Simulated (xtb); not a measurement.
# C3H5SSe (SMILES CC(=S)[CH][SeH]): GFN2-xTB

Aim: the energy change on altering one bond length of C3H5SSe at GFN2-xTB, from 2 runs. 

The calculation is run with xtb 6.7.1.

8 further runs of the same task are left out: 8 set aside as unsound or not needed.

### 1 Starting point

The species is C3H5SSe (10 atoms), meant as a doublet with charge 0. As SMILES, `CC(=S)[CH][SeH]`. The shape comes from GFN2-xTB, which is rough for such elements, and wasn't checked as a minimum. This is one conformer, not always the lowest.

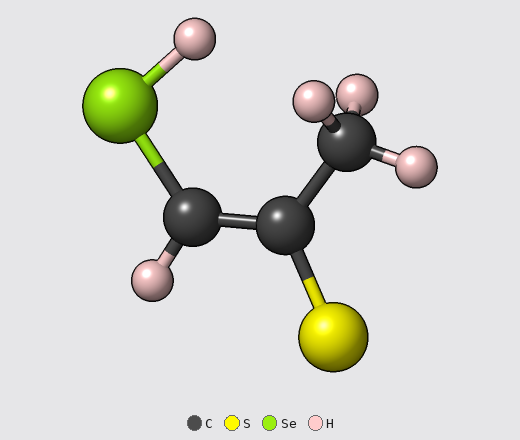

Viewed from a chosen angle; carbon dark grey, sulfur yellow, selenium green, hydrogen pink.

### 2 Energy and gradient at GFN2-xTB

The input, in.coord:

```
$coord angs
     0.1190600    -1.1839600     0.0577000  C
    -0.7281900    -0.0027400    -0.2940500  C
    -2.2819800    -0.2763800    -0.9343300  S
    -0.3281900     1.2874800    -0.1343000  C
     1.3013400     1.9134700     0.5309600  Se
     0.4198800    -1.1404300     1.1057800  H
     1.0163900    -1.2072300    -0.5635000  H
    -0.4376100    -2.1021300    -0.1064600  H
    -0.9959000     2.0935100    -0.4068100  H
     1.9152100     0.6184200     0.7450200  H
$end
```

On the command line:

```console
$ xtb --gfn2 -c 0 --uhf 1 --json --grad -P 1 -- in.coord > in.out
```

Log:

```text
* xtb version 6.7.1
[...]
          :  # basis functions                  37          :
[...]
          :  # electrons                        29          :
[...]
          :  Hamiltonian                  GFN2-xTB          :
[...]
          :  net charge                          0          :
          :  unpaired electrons                  1          :
[...]
   *** convergence criteria satisfied after 17 iterations ***
[...]
         ::                     SUMMARY                     ::
         :::::::::::::::::::::::::::::::::::::::::::::::::::::
         :: total energy             -15.331944918210 Eh    ::
         :: gradient norm              0.000781818712 Eh/a0 ::
         :: HOMO-LUMO gap              3.195384659405 eV    ::
         ::.................................................::
         :: SCC energy               -15.489595747595 Eh    ::
         :: -> isotropic ES            0.007960848794 Eh    ::
         :: -> anisotropic ES         -0.000056297558 Eh    ::
         :: -> anisotropic XC          0.006824492153 Eh    ::
         :: -> dispersion             -0.007688241823 Eh    ::
         :: repulsion energy           0.157650829386 Eh    ::
         :: add. restraining           0.000000000000 Eh    ::
         :: total charge              -0.000000000000 e     ::
         :::::::::::::::::::::::::::::::::::::::::::::::::::::
[...]
        15        1.1796           -0.3628737              -9.8743 (HOMO)
        16                         -0.2454455              -6.6789 (LUMO)
[...]
     #   Z          covCN         q      C6AA      α(0)
     1   6 C        3.792    -0.109    22.591     6.769
     2   6 C        2.960     0.075    26.329     8.416
     3  16 S        1.125    -0.244   149.623    20.685
     4   6 C        2.997    -0.025    28.624     8.776
     5  34 Se       1.928    -0.100   239.077    26.943
     6   1 H        0.924     0.056     2.250     2.346
     7   1 H        0.924     0.057     2.234     2.337
     8   1 H        0.925     0.072     2.068     2.249
     9   1 H        0.926     0.073     2.048     2.238
    10   1 H        0.924     0.146     1.421     1.864
[...]
     #   Z sym  total        # sym  WBO       # sym  WBO       # sym  WBO
 ---------------------------------------------------------------------------
     1   6 C    3.986 --     2 C    1.030     8 H    0.981     6 H    0.960
                             7 H    0.960
     2   6 C    3.964 --     4 C    1.574     3 S    1.287     1 C    1.030
     3  16 S    1.584 --     2 C    1.287     5 Se   0.158
     4   6 C    3.864 --     2 C    1.574     5 Se   1.201     9 H    0.949
     5  34 Se   2.434 --     4 C    1.201    10 H    0.954     3 S    0.158
     6   1 H    0.996 --     1 C    0.960
     7   1 H    0.996 --     1 C    0.960
     8   1 H    0.995 --     1 C    0.981
     9   1 H    0.995 --     4 C    0.949
    10   1 H    0.979 --     5 Se   0.954
 ---------------------------------------------------------------------------
[...]
molecular dipole:
                 x           y           z       tot (Debye)
 q only:        1.179      -0.125       0.474
   full:        1.272      -0.063       0.512       3.490
molecular quadrupole (traceless):
[...]
          | TOTAL ENERGY              -15.331944918210 Eh   |
          | GRADIENT NORM               0.000781818712 Eh/α |
          | HOMO-LUMO GAP               3.195384659405 eV   |
           -------------------------------------------------
[...]
```

Standard error:

```text
normal termination of xtb
```

Wall time 0.034 s (1 thread of Intel Xeon Platinum 8488C (Sapphire Rapids), shared host).

### 3 The distorted shape

The input, .CHRG:

```
0
```

The input, .UHF:

```
1
```

The input, start.xyz:

```xyz
10
start
C      0.895944    -1.047142     0.377836
C      0.048694     0.134078     0.026086
S     -2.281980    -0.276380    -0.934330
C      0.448694     1.424298     0.185836
Se     2.078224     2.050288     0.851096
H      1.196764    -1.003612     1.425916
H      1.793274    -1.070412    -0.243364
H      0.339274    -1.965312     0.213676
H     -0.219016     2.230328    -0.086674
H      2.692094     0.755238     1.065156
```

On the command line:

```console
$ xtb --json --grad -- start.xyz > xtb.out 2> xtb.err
```

Log:

```text
* xtb version 6.7.1
[...]
          :  # basis functions                  37          :
[...]
          :  # electrons                        29          :
[...]
          :  Hamiltonian                  GFN2-xTB          :
[...]
          :  net charge                          0          :
          :  unpaired electrons                  1          :
[...]
   *** convergence criteria satisfied after 15 iterations ***
[...]
         ::                     SUMMARY                     ::
         :::::::::::::::::::::::::::::::::::::::::::::::::::::
         :: total energy             -15.231662590438 Eh    ::
         :: gradient norm              0.097625074357 Eh/a0 ::
         :: HOMO-LUMO gap              1.305183528245 eV    ::
         ::.................................................::
         :: SCC energy               -15.373128559785 Eh    ::
         :: -> isotropic ES            0.007572765978 Eh    ::
         :: -> anisotropic ES         -0.000041810305 Eh    ::
         :: -> anisotropic XC          0.006301805558 Eh    ::
         :: -> dispersion             -0.007031708718 Eh    ::
         :: repulsion energy           0.141465969346 Eh    ::
         :: add. restraining           0.000000000000 Eh    ::
         :: total charge               0.000000000007 e     ::
         :::::::::::::::::::::::::::::::::::::::::::::::::::::
[...]
        15        1.4369           -0.3768247             -10.2539 (HOMO)
        16                         -0.3288601              -8.9487 (LUMO)
[...]
     #   Z          covCN         q      C6AA      α(0)
     1   6 C        3.754    -0.099    22.440     6.755
     2   6 C        2.172     0.006    30.464     8.926
     3  16 S        0.187    -0.203   142.983    20.215
     4   6 C        2.885    -0.012    28.314     8.724
     5  34 Se       1.928    -0.128   240.047    26.997
     6   1 H        0.924     0.069     2.098     2.265
     7   1 H        0.924     0.068     2.105     2.269
     8   1 H        0.925     0.081     1.970     2.195
     9   1 H        0.926     0.077     2.009     2.216
    10   1 H        0.924     0.141     1.454     1.886
[...]
     #   Z sym  total        # sym  WBO       # sym  WBO       # sym  WBO
 ---------------------------------------------------------------------------
     1   6 C    3.993 --     2 C    1.060     8 H    0.967     7 H    0.950
                             6 H    0.948
     2   6 C    3.906 --     4 C    1.865     1 C    1.060     3 S    0.832
                             5 Se   0.126
     3  16 S    1.064 --     2 C    0.832     5 Se   0.140
     4   6 C    3.949 --     2 C    1.865     5 Se   1.061     9 H    0.940
     5  34 Se   2.340 --     4 C    1.061    10 H    0.956     3 S    0.140
                             2 C    0.126
     6   1 H    0.995 --     1 C    0.948
     7   1 H    0.995 --     1 C    0.950
     8   1 H    0.993 --     1 C    0.967
     9   1 H    0.994 --     4 C    0.940
    10   1 H    0.980 --     5 Se   0.956
[...]
molecular dipole:
                 x           y           z       tot (Debye)
 q only:        1.321      -0.269       0.536
   full:        1.098      -0.278       0.445       3.092
molecular quadrupole (traceless):
[...]
          | TOTAL ENERGY              -15.231662590438 Eh   |
          | GRADIENT NORM               0.097625074357 Eh/α |
          | HOMO-LUMO GAP               1.305183528245 eV   |
           -------------------------------------------------
[...]
```

Standard error:

```text
normal termination of xtb
```

Run time: 0.033 s. Hardware: 1 thread of Intel Xeon Platinum 8488C (Sapphire Rapids), shared host.

### 4 Summary of results

Level: GFN2-xTB.

```
                                                         quantity          value
                                        first shape: total energy   -15.33194 Eh
                                       first shape: dipole moment         3.49 D
                         first shape: HOMO energy (partly filled)       -9.87 eV
                                         first shape: LUMO energy       -6.68 eV
                                   first shape: dispersion energy  -20.19 kJ/mol
                            first shape: largest force on an atom     0.023 eV/Å
                      first shape: mean polarisability (D4 model)     82.6 bohr³
                                    distorted shape: total energy   -15.23166 Eh
                                   distorted shape: dipole moment         3.09 D
                     distorted shape: HOMO energy (partly filled)      -10.25 eV
                                     distorted shape: LUMO energy       -8.95 eV
                               distorted shape: dispersion energy  -18.46 kJ/mol
                        distorted shape: largest force on an atom     3.394 eV/Å
                  distorted shape: mean polarisability (D4 model)     82.4 bohr³
energy change with the C2–S3 bond stretched from 1.703 to 2.554 Å       2.729 eV
```

**Reading.** With the C2–S3 bond stretched from 1.703 to 2.554 Å the energy rises by 2.73 eV (263 kJ/mol). Mulliken charges (first shape) run from -0.24 on S3 to +0.15 on H10.
